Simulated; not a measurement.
# An Al vacancy in beta-gallia Al2O3, 119 atoms, charge −3

Aim: the barrier for an atom's jump, from a relaxed start and a climbing-image band; single points by other levels frame it (PBEsol and HSE06).

Method: density functional theory, PAW datasets, plane waves.

## (1) Starting point

119 atoms (47 Al, 72 O); a = 11.813 Å, b = 8.757 Å, c = 11.270 Å, α = 90.00°, β = 104.07°, γ = 90.00°. All atoms were shaken off their sites by about 0.02 Å along each axis. Defect site 1: (0.409, 0.500, 0.602).

The runs, in order: (2) PBEsol relaxation at the single k point (¼, ¼, ¼), on 1 × NVIDIA GB200 with 8 threads of Arm Neoverse-V2; (3) HSE06 single point at the single k point (¼, ¼, ¼), on 1 × NVIDIA GB200 with 8 threads of Arm Neoverse-V2; (4) PBEsol band at the single k point (¼, ¼, ¼), on 1 × NVIDIA GB200 with 8 threads of Arm Neoverse-V2; (5) HSE06 single point at the single k point (¼, ¼, ¼), on 1 × NVIDIA GB200 with 8 threads of Arm Neoverse-V2.

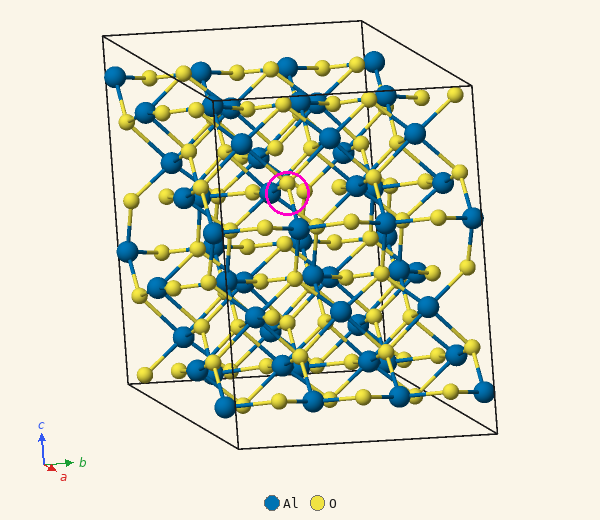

The starting cell, seen slightly off an axis (aluminium blue, oxygen yellow). Rings mark the defect. Atoms on faces are repeated.

## (2) PBEsol relaxation in the fixed cell

in.yaml

```yaml
crystal:
  lattice:
    - [11.812517, 0.000000, -0.029897]
    - [0.000000, 8.757462, 0.000000]
    - [-2.711616, 0.000000, 10.939057]
  atoms:
    - { symbol: Al, position: [0.406044, 0.163954, 0.098117] }
    - { symbol: Al, position: [0.408270, 0.165242, 0.605947] }
    - { symbol: Al, position: [0.409193, 0.496251, 0.102858] }
    - { symbol: Al, position: [0.407703, 0.832736, 0.102138] }
    - { symbol: Al, position: [0.408288, 0.830925, 0.601770] }
    - { symbol: Al, position: [0.158006, 0.162827, 0.157205] }
    - { symbol: Al, position: [0.158998, 0.165222, 0.657375] }
    - { symbol: Al, position: [0.155229, 0.499997, 0.158837] }
    - { symbol: Al, position: [0.160283, 0.500705, 0.657206] }
    - { symbol: Al, position: [0.161749, 0.835875, 0.163715] }
    - { symbol: Al, position: [0.159154, 0.829145, 0.657355] }
    - { symbol: Al, position: [0.093571, 0.997221, 0.397714] }
    - { symbol: Al, position: [0.090444, 0.000210, 0.898413] }
    - { symbol: Al, position: [0.091714, 0.330156, 0.397046] }
    - { symbol: Al, position: [0.090222, 0.330706, 0.897212] }
    - { symbol: Al, position: [0.089980, 0.669381, 0.398972] }
    - { symbol: Al, position: [0.089642, 0.664329, 0.895862] }
    - { symbol: Al, position: [0.911202, 0.997516, 0.103443] }
    - { symbol: Al, position: [0.909330, 0.003069, 0.602619] }
    - { symbol: Al, position: [0.911996, 0.336787, 0.105777] }
    - { symbol: Al, position: [0.908777, 0.331936, 0.600859] }
    - { symbol: Al, position: [0.911729, 0.669857, 0.104932] }
    - { symbol: Al, position: [0.907506, 0.667928, 0.602042] }
    - { symbol: Al, position: [0.658526, 0.003182, 0.162088] }
    - { symbol: Al, position: [0.659940, 0.000044, 0.657362] }
    - { symbol: Al, position: [0.656273, 0.332648, 0.161091] }
    - { symbol: Al, position: [0.658889, 0.332672, 0.657550] }
    - { symbol: Al, position: [0.658651, 0.665039, 0.158935] }
    - { symbol: Al, position: [0.658606, 0.667369, 0.662653] }
    - { symbol: Al, position: [0.342134, 0.002838, 0.340086] }
    - { symbol: Al, position: [0.341928, 0.005366, 0.842964] }
    - { symbol: Al, position: [0.342985, 0.335617, 0.341528] }
    - { symbol: Al, position: [0.342659, 0.333898, 0.841780] }
    - { symbol: Al, position: [0.342826, 0.666000, 0.342208] }
    - { symbol: Al, position: [0.338830, 0.668151, 0.840911] }
    - { symbol: Al, position: [0.591347, 0.167480, 0.397735] }
    - { symbol: Al, position: [0.588631, 0.164872, 0.901281] }
    - { symbol: Al, position: [0.591640, 0.501832, 0.400203] }
    - { symbol: Al, position: [0.589329, 0.500627, 0.898232] }
    - { symbol: Al, position: [0.589027, 0.834606, 0.399962] }
    - { symbol: Al, position: [0.592122, 0.832099, 0.901848] }
    - { symbol: Al, position: [0.842492, 0.167621, 0.341785] }
    - { symbol: Al, position: [0.838937, 0.163953, 0.838981] }
    - { symbol: Al, position: [0.840413, 0.497807, 0.343274] }
    - { symbol: Al, position: [0.842170, 0.503154, 0.841426] }
    - { symbol: Al, position: [0.844639, 0.833061, 0.342690] }
    - { symbol: Al, position: [0.841479, 0.832701, 0.839788] }
    - { symbol: O, position: [0.334755, 0.169659, 0.443116] }
    - { symbol: O, position: [0.336369, 0.164484, 0.947619] }
    - { symbol: O, position: [0.340049, 0.503300, 0.444159] }
    - { symbol: O, position: [0.334203, 0.502259, 0.944525] }
    - { symbol: O, position: [0.337143, 0.836421, 0.445287] }
    - { symbol: O, position: [0.336636, 0.833400, 0.943610] }
    - { symbol: O, position: [0.327844, 0.166001, 0.218768] }
    - { symbol: O, position: [0.323828, 0.167963, 0.721203] }
    - { symbol: O, position: [0.323700, 0.498661, 0.214479] }
    - { symbol: O, position: [0.327887, 0.499757, 0.717415] }
    - { symbol: O, position: [0.327001, 0.832520, 0.218942] }
    - { symbol: O, position: [0.327044, 0.830889, 0.715009] }
    - { symbol: O, position: [0.002947, 0.165651, 0.370900] }
    - { symbol: O, position: [0.005855, 0.166744, 0.872589] }
    - { symbol: O, position: [0.004152, 0.495687, 0.373282] }
    - { symbol: O, position: [0.010199, 0.502843, 0.874181] }
    - { symbol: O, position: [0.003903, 0.832219, 0.371596] }
    - { symbol: O, position: [0.004915, 0.834490, 0.871887] }
    - { symbol: O, position: [0.160238, 0.002240, 0.056013] }
    - { symbol: O, position: [0.162308, 0.998494, 0.556525] }
    - { symbol: O, position: [0.162488, 0.331035, 0.053164] }
    - { symbol: O, position: [0.161497, 0.332174, 0.555808] }
    - { symbol: O, position: [0.159739, 0.665077, 0.054252] }
    - { symbol: O, position: [0.159680, 0.668076, 0.554909] }
    - { symbol: O, position: [0.836360, 0.998312, 0.447951] }
    - { symbol: O, position: [0.838510, 0.999341, 0.943821] }
    - { symbol: O, position: [0.838554, 0.330506, 0.444551] }
    - { symbol: O, position: [0.837657, 0.335918, 0.945409] }
    - { symbol: O, position: [0.834786, 0.667187, 0.443994] }
    - { symbol: O, position: [0.837695, 0.666815, 0.944762] }
    - { symbol: O, position: [0.171310, 0.999317, 0.285490] }
    - { symbol: O, position: [0.174578, 0.997913, 0.785028] }
    - { symbol: O, position: [0.172949, 0.330264, 0.282084] }
    - { symbol: O, position: [0.173337, 0.335151, 0.779929] }
    - { symbol: O, position: [0.172932, 0.663476, 0.286371] }
    - { symbol: O, position: [0.171916, 0.667852, 0.780639] }
    - { symbol: O, position: [0.823943, 0.998809, 0.215767] }
    - { symbol: O, position: [0.827102, 0.999419, 0.718757] }
    - { symbol: O, position: [0.827002, 0.333256, 0.218609] }
    - { symbol: O, position: [0.826577, 0.333683, 0.716083] }
    - { symbol: O, position: [0.826034, 0.665723, 0.217321] }
    - { symbol: O, position: [0.824591, 0.667387, 0.718799] }
    - { symbol: O, position: [0.496020, 0.998091, 0.130701] }
    - { symbol: O, position: [0.494180, 0.000784, 0.630761] }
    - { symbol: O, position: [0.498501, 0.336328, 0.130156] }
    - { symbol: O, position: [0.495929, 0.332870, 0.629044] }
    - { symbol: O, position: [0.495626, 0.665699, 0.127426] }
    - { symbol: O, position: [0.499529, 0.666832, 0.629959] }
    - { symbol: O, position: [0.504649, 0.997217, 0.369394] }
    - { symbol: O, position: [0.507573, 0.003043, 0.872974] }
    - { symbol: O, position: [0.501507, 0.335101, 0.373817] }
    - { symbol: O, position: [0.504421, 0.331778, 0.869478] }
    - { symbol: O, position: [0.503744, 0.663459, 0.371274] }
    - { symbol: O, position: [0.506083, 0.661509, 0.870428] }
    - { symbol: O, position: [0.659353, 0.168247, 0.054202] }
    - { symbol: O, position: [0.661854, 0.167270, 0.557021] }
    - { symbol: O, position: [0.661130, 0.502405, 0.056939] }
    - { symbol: O, position: [0.663308, 0.500959, 0.555136] }
    - { symbol: O, position: [0.662342, 0.830845, 0.052555] }
    - { symbol: O, position: [0.659148, 0.832529, 0.557075] }
    - { symbol: O, position: [0.671047, 0.166626, 0.281855] }
    - { symbol: O, position: [0.672272, 0.166689, 0.784105] }
    - { symbol: O, position: [0.676206, 0.502095, 0.282442] }
    - { symbol: O, position: [0.672174, 0.498057, 0.780724] }
    - { symbol: O, position: [0.669398, 0.833299, 0.280543] }
    - { symbol: O, position: [0.669563, 0.830807, 0.780606] }
    - { symbol: O, position: [0.995877, 0.171205, 0.128965] }
    - { symbol: O, position: [0.996328, 0.165869, 0.627705] }
    - { symbol: O, position: [0.994073, 0.497071, 0.126309] }
    - { symbol: O, position: [0.997760, 0.499685, 0.630811] }
    - { symbol: O, position: [0.994089, 0.834954, 0.127373] }
    - { symbol: O, position: [0.996106, 0.835657, 0.627554] }
  symmetry: { detect: false }
kpoints:
  mp_grid: { grid: [1, 1, 1], shift: [0.25, 0.25, 0.25] }
hamiltonian:
  xc: pbesol
total_charge: -3
scf:
  occupations: { method: fermi_dirac, width: 0.01 }
relax:
  f_tol: 0.03
  max_steps: 80
  escape_saddle: false
  adjacent_minimum: "off"
output:
  forces: true
  eigenvalues: true
  populations: true
  charged_corrections: { epsilon: 10.2 }
```

Command:

```bash
$ dft run in.yaml --threads 8 --pin off --max-ram 118750MiB --runs-dir r --events-out ev --progress --plain --backend cuda --devices 0, --max-vram 170GiB
```

From the report of the run (the log itself wasn't saved):

```tsv
item	value
plane waves	22079
k points	1
bands	407
electrons	576
SCF iterations of the last step	7
free energy (eV)	-65183.2763
E at zero smearing (eV)	-65183.2763
Fermi energy (eV)	9.750
largest force (eV/Å)	0.024 on atom 32
monopole term (eV)	1.695
```

It took 5.3 s on 1 × NVIDIA GB200 with 8 threads of Arm Neoverse-V2, shared host; peak host memory 1.9 GiB.

Recorded steps of the relaxation:

```tsv
accepted step	energy change (eV)	largest force component (eV/Å)	SCF cycles
1	0.000	4.028	8
2	-3.645	2.163	6
3	-4.844	0.843	7
4	-5.120	0.115	5
5	-5.126	0.021	7
```

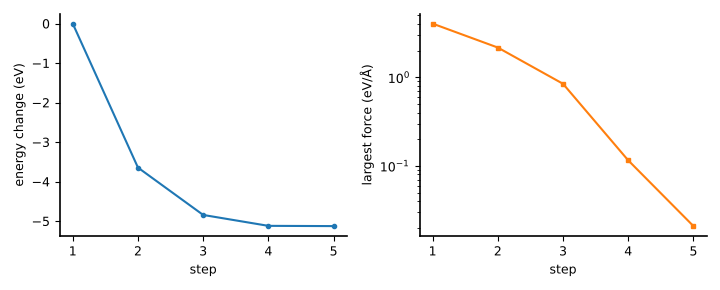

Energy and largest force component along the relaxation.

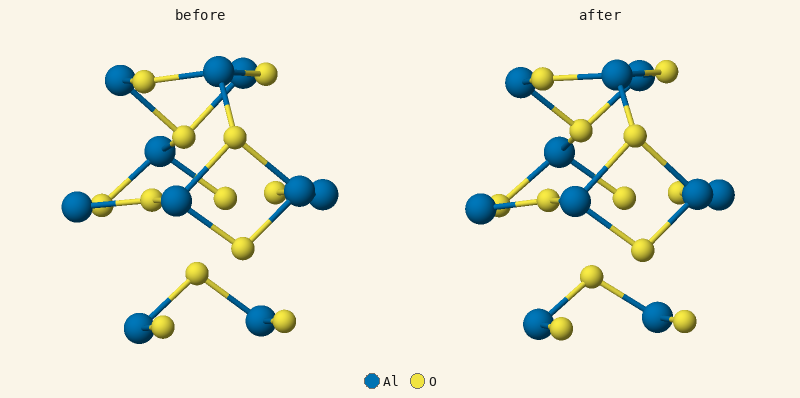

Close-up of the defect before (left) and after (right) the relaxation.

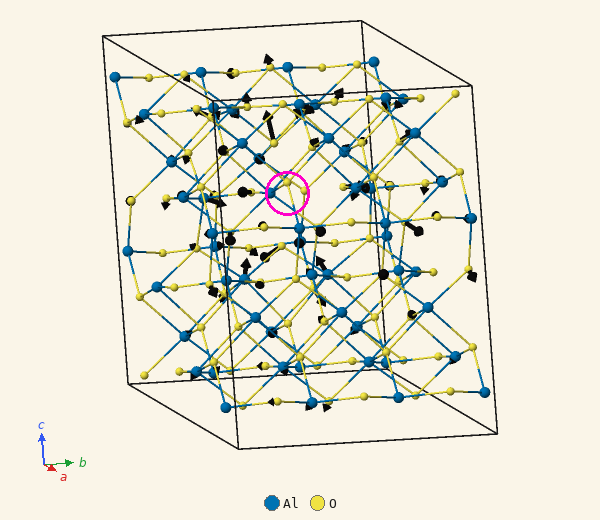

The relaxed cell; black arrows show the larger shifts of the atoms, drawn 7 times longer.

Distances from the vacant site:

```tsv
atom	before (Å)	after (Å)	own shift (Å)
O95	1.792	1.916	0.126
O93	1.770	1.920	0.157
O50	1.766	1.925	0.246
O57	1.796	1.984	0.188
Al5	2.898	2.829	0.078
Al2	2.932	2.833	0.113
Al9	3.150	3.091	0.061
Al34	3.190	3.095	0.107
```

Spacing of the frontier levels at the single k point (¼, ¼, ¼): 4.07 eV (7.713 to 11.787 eV).

(Part 1 of 3 ends here.)
